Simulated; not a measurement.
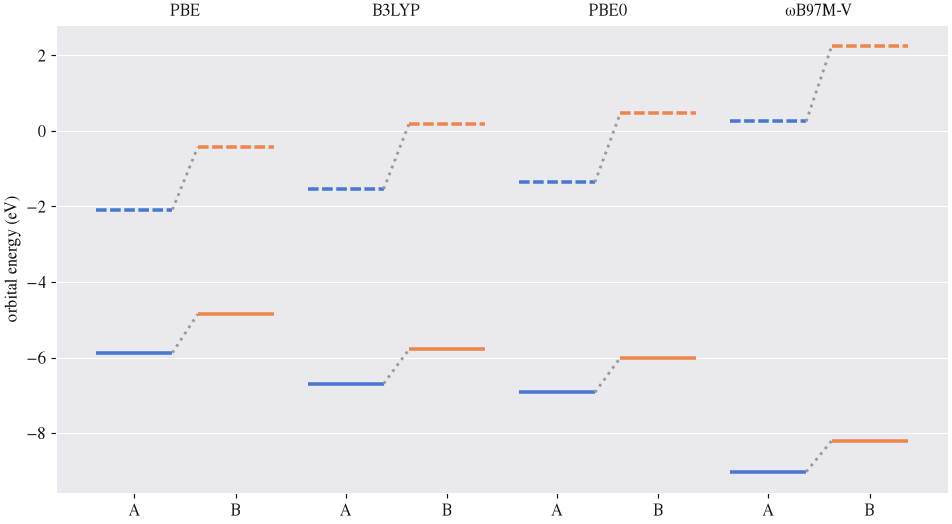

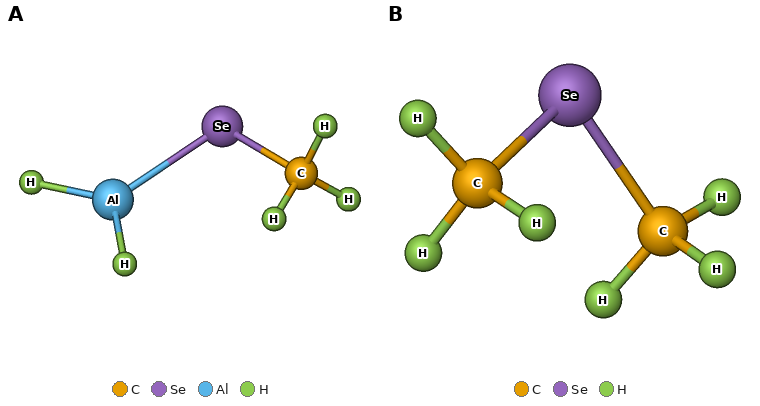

One change: A, CH₅AlSe (SMILES C[Se][AlH2]), becomes B, C₂H₆Se (SMILES C[Se]C). AlH₂ on Se is replaced by CH₃. HOMO (solid) and LUMO (dashed) computed in def2-TZVPP at PBE0-D4/def2-TZVP geometries, both minima by their frequencies, gas phase. Empty levels above zero depend strongly on the basis.

Question: What does the change do to HOMO and LUMO?

Answer: PBE: the HOMO rises by 1.03 eV, the LUMO rises by 1.65 eV, and the separation goes from 3.79 to 4.42 eV. B3LYP: the HOMO rises by 0.90 eV, the LUMO rises by 1.73 eV, and the separation goes from 5.16 to 5.98 eV. PBE0: the HOMO rises by 0.92 eV, the LUMO rises by 1.83 eV, and the separation goes from 5.57 to 6.47 eV. ωB97M-V: the HOMO rises by 0.82 eV, the LUMO rises by 1.99 eV, and the separation goes from 9.28 to 10.45 eV.

Question: Do the functionals agree on the effect?

Answer: They agree on the direction for both levels; the HOMO shift lies between 0.82 and 1.03 eV and the LUMO shift between 1.65 and 1.99 eV, while the separations themselves differ by up to 6.0 eV between functionals.
